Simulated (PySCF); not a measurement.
**C4H10OSi (SMILES C=CCC[SiH2]O): density, localisation and related maps**

```json
{"atom": "C", "x (Å)": "2.9872", "y (Å)": "-0.1046", "z (Å)": "-0.0851"}
{"atom": "C", "x (Å)": "1.8316", "y (Å)": "-0.7404", "z (Å)": "-0.2809"}
{"atom": "C", "x (Å)": "0.5410", "y (Å)": "-0.0863", "z (Å)": "-0.6651"}
{"atom": "C", "x (Å)": "-0.5484", "y (Å)": "-0.2543", "z (Å)": "0.4008"}
{"atom": "Si", "x (Å)": "-2.1974", "y (Å)": "0.5124", "z (Å)": "-0.0749"}
{"atom": "O", "x (Å)": "-3.3716", "y (Å)": "0.2485", "z (Å)": "1.0808"}
{"atom": "H", "x (Å)": "3.8934", "y (Å)": "-0.6404", "z (Å)": "0.2093"}
{"atom": "H", "x (Å)": "3.0708", "y (Å)": "0.9797", "z (Å)": "-0.2158"}
{"atom": "H", "x (Å)": "1.7905", "y (Å)": "-1.8280", "z (Å)": "-0.1333"}
{"atom": "H", "x (Å)": "0.7191", "y (Å)": "0.9847", "z (Å)": "-0.8615"}
{"atom": "H", "x (Å)": "0.1864", "y (Å)": "-0.5203", "z (Å)": "-1.6184"}
{"atom": "H", "x (Å)": "-0.2074", "y (Å)": "0.1935", "z (Å)": "1.3515"}
{"atom": "H", "x (Å)": "-0.7185", "y (Å)": "-1.3243", "z (Å)": "0.6158"}
{"atom": "H", "x (Å)": "-2.7149", "y (Å)": "-0.1163", "z (Å)": "-1.3237"}
{"atom": "H", "x (Å)": "-1.9967", "y (Å)": "1.9807", "z (Å)": "-0.3123"}
{"atom": "H", "x (Å)": "-3.2623", "y (Å)": "0.6980", "z (Å)": "1.9229"}
```

Geometry: PBE0-D3(BJ)/def2-SVP.

Computed with PySCF 2.14.0, PBE0/pcSseg-1, SCF density, gas phase, non-relativistic.

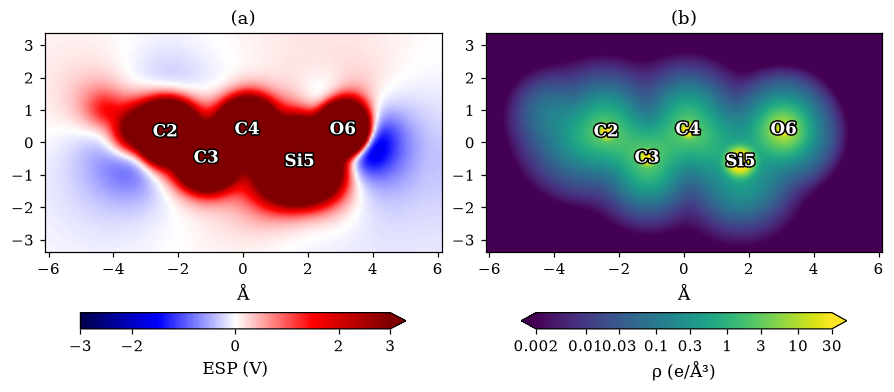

Figure 1. (a) molecular electrostatic potential; (b) electron density on the plane of atoms C3, C4 and Si5.

Q: What does the map show?

A: The plane passes through C, Si and O nuclei.
Si–O (1.67 Å): ρ at the midpoint is about 1.1 e/Å³.
C–Si (1.88 Å): ρ is about 0.97 e/Å³ halfway.
C–C (1.50 Å): the density is about 1.7 e/Å³ at the midpoint.
In this plane, outside the dense part of the molecule, the potential is most negative (−1.6 V) near O6.

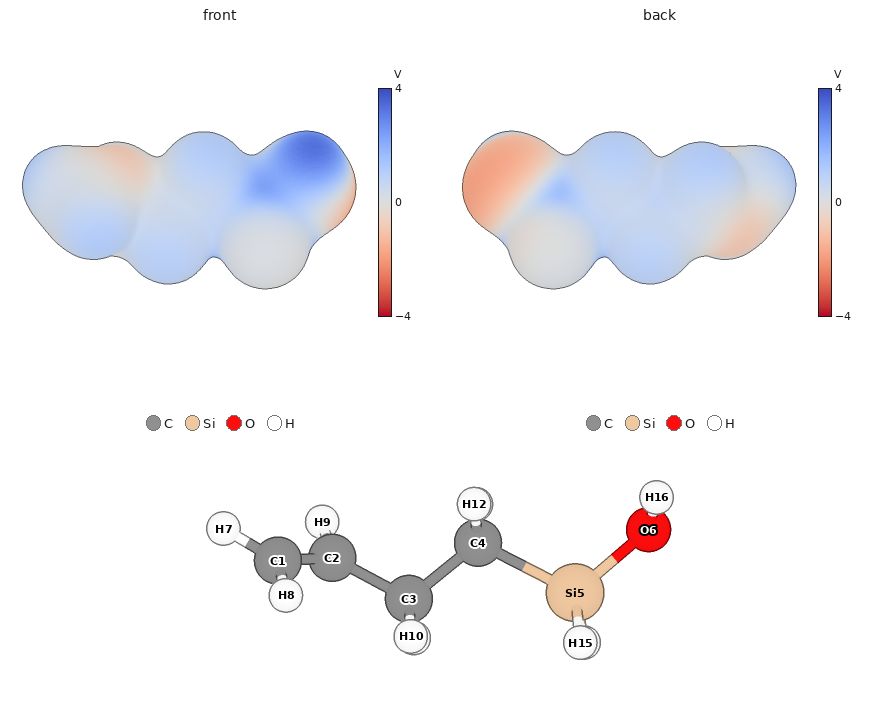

Figure 2. The electrostatic potential painted on the density surface at 0.004 e/bohr³, seen from the front and from behind; red is negative and blue positive. The bare structure is drawn below in the same view.

Q: Which sites attract a positive test charge, and which a negative one?

A: A positive charge is drawn to the negative regions and a negative charge to the positive ones. The most negative region (about −1.8 V) lies over O6, the most positive (about +3.2 V) over H16. O6 is a likely acceptor of a hydrogen bond.

Q: How polar is the molecule by this calculation?

A: Its dipole moment is 1.51 D.

Cost: the PBE0/pcSseg-1 NMR shielding run behind this (16 atoms in its input) took 23 s on one thread of Arm Neoverse V2, with a peak memory of 0.94 GiB. The host was shared with other jobs.
